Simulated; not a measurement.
# Layer-resolved density of states of hBN under F-CC-F chair

The density of states of hBN under F-CC-F chair, projected onto the atoms of each layer (PBE-D3(BJ), 66 × 66 k-points in the plane). Symbols along the top name the layers, the dashed line is the valence edge. The brightest or darkest 1 % of values share one colour.

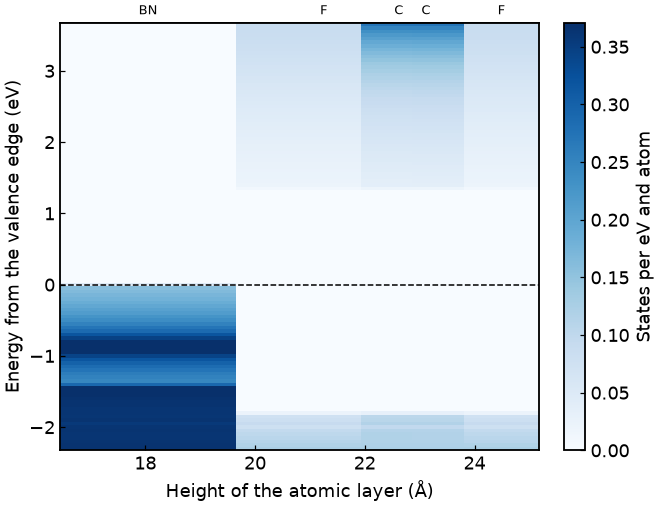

On this mesh of k-points the gap is 1.35 eV, and no layer has states in it. In the top 1 eV of the valence band the BN layer at 18.1 Å has the most states per atom (0.27 per eV), in the lowest 1 eV of the conduction band the C layers at 22.6 and 23.1 Å (0.05). Both sheets share one cell in the plane, so at least one of them is strained.

Values given without a source come from calculations.

Cost of the run (SCF, bands and DOS, PBE-D3(BJ), BC2NF2, 6 atoms, k-mesh 66×66×1, cutoff 420 eV): 41 s of wall time on 4 threads of AMD EPYC 9R45 (Zen 5), shared host.
